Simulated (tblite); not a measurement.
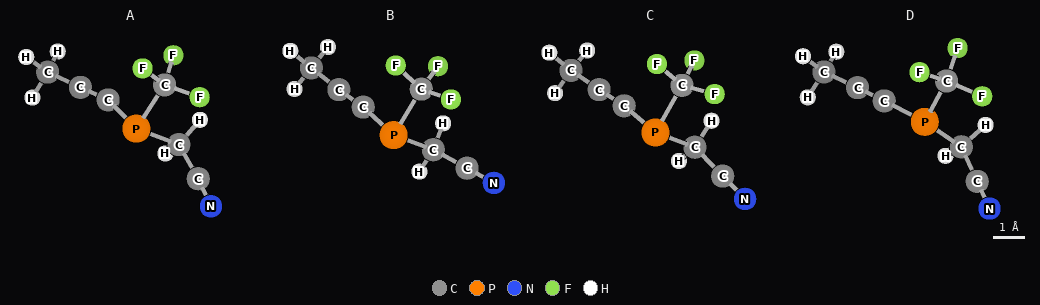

4 geometries from one relaxation of C6H5F3NP, in shuffled order. Style: ball-and-stick. Shown from a free direction.

The calculation used GFN2-xTB geometry optimisation, gas phase in tblite 0.8.0. 

**Order the frames from highest to lowest energy.**

D, A, C, B. They are steps 0, 21, 68, 108, at +116.3 kJ/mol, +9.06 kJ/mol, +2.02 kJ/mol relative to the last. After 108 geometry steps the energy has fallen by 116.3 kJ/mol. The largest move after the best rigid fit is that of the N atom, 1.18 Å. By element the largest moves are N 1.18 Å, H 0.81 Å, F 0.70 Å, P 0.61 Å, C 0.55 Å. Some distances before and after: C–P 1.830 → 1.899 Å, C–P 1.819 → 1.756 Å, C–F 1.397 → 1.339 Å, C–P 1.825 → 1.879 Å. Bond angles that change, for instance: C–P–C 113.4° → 95.8°, C–P–C 108.0° → 94.1°, C–P–C 109.8° → 97.1°. Groups turn about C–P by about 30°.

The GFN2-xTB geometry optimisation behind this (16 atoms in its input) took 0.9 s of wall time on one thread of Arm Neoverse V1, with a peak memory of 0.18 GiB. The host was shared with other jobs.
